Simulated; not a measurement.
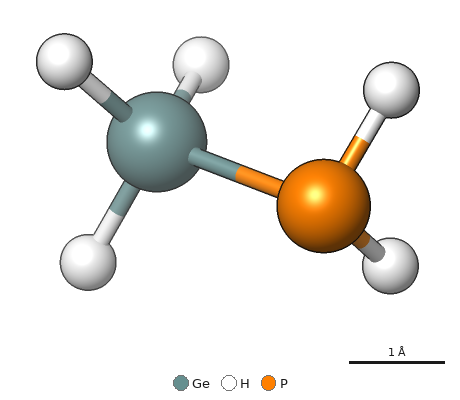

GePH5, before the relaxation. A ball-and-stick model, seen at a tilt.

It is one of the separated products of a reaction.

Theory: RKS PBE0-D4/def2-TZVP.

Input file:
```yaml
crystal:
  periodic: [false, false, false]
  atoms:
    - {symbol: Ge, position_ang: [-1.371862, 0.735866, -0.526523]}
    - {symbol: H, position_ang: [-1.401783, 1.132156, -2.011520]}
    - {symbol: H, position_ang: [-0.606897, 1.801155, 0.271277]}
    - {symbol: H, position_ang: [-2.813595, 0.650416, 0.001763]}
    - {symbol: P, position_ang: [-0.373960, -1.327995, -0.164443]}
    - {symbol: H, position_ang: [0.648035, -1.126399, -1.127218]}
    - {symbol: H, position_ang: [-1.227913, -2.005268, -1.076585]}
basis:
  gaussian: {orbitals: def2-TZVP}
hamiltonian: {xc: pbe0, dispersion: d4}
relax: {f_tol: 0.005, max_steps: 200}
```

Run as
```bash
dft run in.yaml --threads 4 --pin off --events-out ev --progress --plain --max-ram 9574MiB
```

What does the optimiser find from here?

Over 6 geometry steps the energy falls by 0.003 eV. Largest force component: 0.084 eV/Å at the start, 0.0025 eV/Å at the end. The forces were under the threshold at step 3 (counted from 0), but the run went on from there. H7 moves most after the best rigid fit: 0.10 Å. By element the largest moves are H 0.10 Å, P 0.05 Å, Ge 0.02 Å.

The structure at the end:

```xyz
7

Ge   -1.3885    0.7246   -0.5280
H    -1.4582    1.1037   -2.0165
H    -0.5617    1.7798    0.2235
H    -2.8110    0.6964    0.0530
P    -0.4177   -1.3515   -0.1593
H     0.6720   -1.1009   -1.0356
H    -1.1830   -1.9921   -1.1703
```

The end point in the same view:

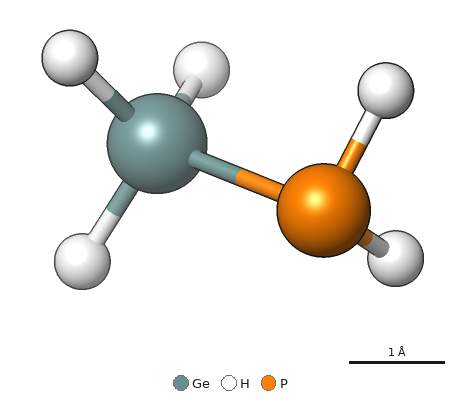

Time and hardware: a run of the PBE0-D4/def2-TZVP relaxation behind this (7 atoms in its input) took 6.5 s of wall time on 4 threads of Arm Neoverse V2. The host was shared with other jobs. The program was a development build.
